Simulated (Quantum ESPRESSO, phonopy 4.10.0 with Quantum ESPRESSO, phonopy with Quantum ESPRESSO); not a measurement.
## MoS2: vibrational entropy S against temperature, fitted and tested on a withheld row

System: MoS2, 1 Mo and 2 S in the cell. Cell as run: a = 3.145, b = 3.145, c = 18.140 Å, angles 90.0, 90.0, 120.0°, 3 atoms.

Method: DFT PBEsol+D2, plane waves, GBRV ultrasoft pseudopotentials (phonopy 4.10.0 with Quantum ESPRESSO 7.5). Settings shared by all rows: X PBEsol+D2, P GBRV ultrasoft, cutoff 40 Ry, smearing width 0.002 Ry, 3×3×1 k-mesh, own relaxed cell on, 3×3×1 supercell, displacement 0.02 Å, n displaced cells 5. Values taken over the cell's volume include its vacuum. These are harmonic frequencies at zero temperature: anharmonic shifts and linewidths and thermal expansion are left out. The sheet is repeated along c with vacuum between and no cut of the Coulomb interaction; the bending branch near Γ is rough.

Harmonic thermodynamic functions per atom, summed by phonopy over a mesh off the zone centre; melting is ignored.

Results; the value marked ? is withheld:

```csv
temperature (K),vibrational entropy S (J/mol-atom/K)
0,0.00
50,1.33
100,4.78
200,13.62
300,21.41
400,27.68
500,32.81
600,?
700,40.81
800,44.04
900,46.91
1000,49.49
```

**Question.** Choose a law, fit it, and give the withheld vibrational entropy S (temperature = 600 K).

**Law.** At high temperature the harmonic entropy is S = 3R [ln(T/θ₀) + 1] + b/T², with kθ₀ the geometric mean of ħω, so S − 3R ln T is a straight line in 1/T² (3R = 24.943 J/(mol K), T in K). Only rows from 300 K up are used. In symbols, S − 3R ln T = c0 + c1 (10⁴/T²), with vibrational entropy S in J/mol-atom/K.

**Fit.** Least squares on 7 rows: the means are 0.0388556 for 10⁴/T² and -122.243 for S − 3R ln T; the sums about the means are Sxx = 0.00819644 and Sxy = 0.158433. So c1 = Sxy/Sxx = 19.3295 and c0 = -122.243 − c1 × 0.0388556 = -122.994.

```csv
temperature (K),10⁴/T²,S − 3R ln T,computed,fit,computed − fit
300,0.11111,-120.8617,21.41,21.425,-0.015
400,0.0625,-121.7675,27.68,27.662,0.018
500,0.04,-122.2035,32.81,32.793,0.017
700,0.020408,-122.5962,40.81,40.807,0.003
800,0.015625,-122.6969,44.04,44.045,-0.005
900,0.012346,-122.7649,46.91,46.919,-0.009
1000,0.01,-122.8129,49.49,49.502,-0.012
```

The intercept is 3R (1 − ln θ₀), so θ₀ = exp(1 − c0/3R) = 377 K, or 262 cm⁻¹.

**Prediction.** At temperature = 600 K, 10⁴/T² = 0.027778, the fit gives S − 3R ln T = -122.4571, so the law predicts 37.104 J/mol-atom/K. The computed value is 37.11 J/mol-atom/K, within one unit of its last digit of the prediction. The row lies between fitted rows, so this is an interpolation.

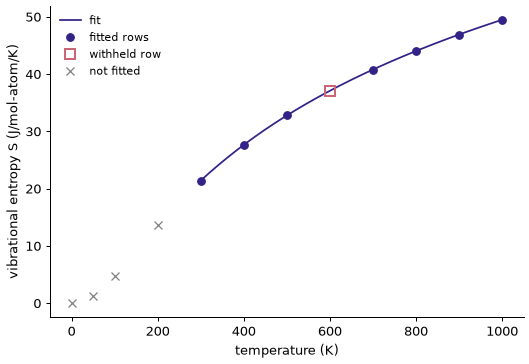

The rows, the fitted law and the withheld row.

Measured cost: 40 min on 4 threads of Arm Neoverse V2, shared host (Quantum ESPRESSO, forces on displaced supercells, PBEsol+D2, MoS2, 3 atoms in the unit cell, k-mesh 3×3×1, supercell 3×3×1).

[Host names and launcher messages were left out of these logs when they were recorded.]

[Logs are printed without paths, hosts, clocks, repeated set-up lines and the standing remarks that a program may print on its own settings, such as how far it seeks lower states.]

[Hosts, paths, dates, database ids (printed as entryN), source tags and the programs' standing remarks are cut or masked in the printed files.]
